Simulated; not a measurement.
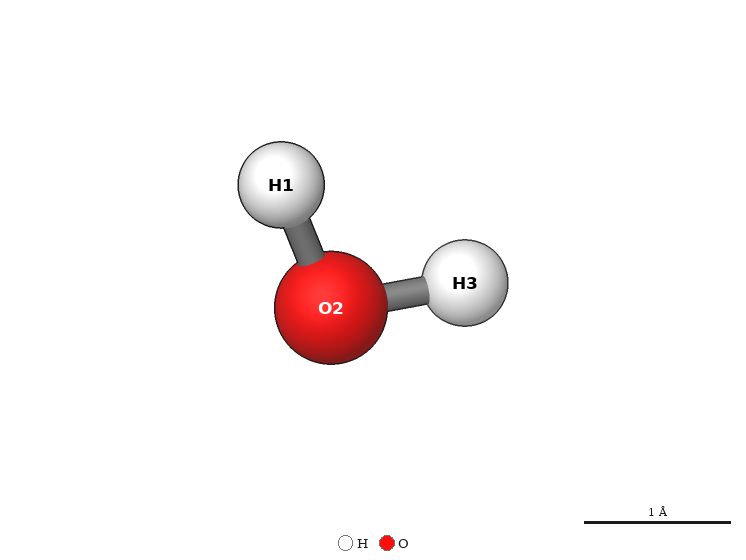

Numbered structure. The computed structure is the end point of a PBE0-D4/def2-TZVP optimisation.

**What is the geometry at O2?**

O2 has 2 neighbours (H1 at 0.96, H3 at 0.96 Å); the arrangement is bent.

Cost: the PBE0-D4/def2-TZVP relaxation behind this (3 atoms in its input) took 0.6 s of wall time on 4 threads of AMD EPYC 7R13. The host was shared with other jobs. The program was a development build.
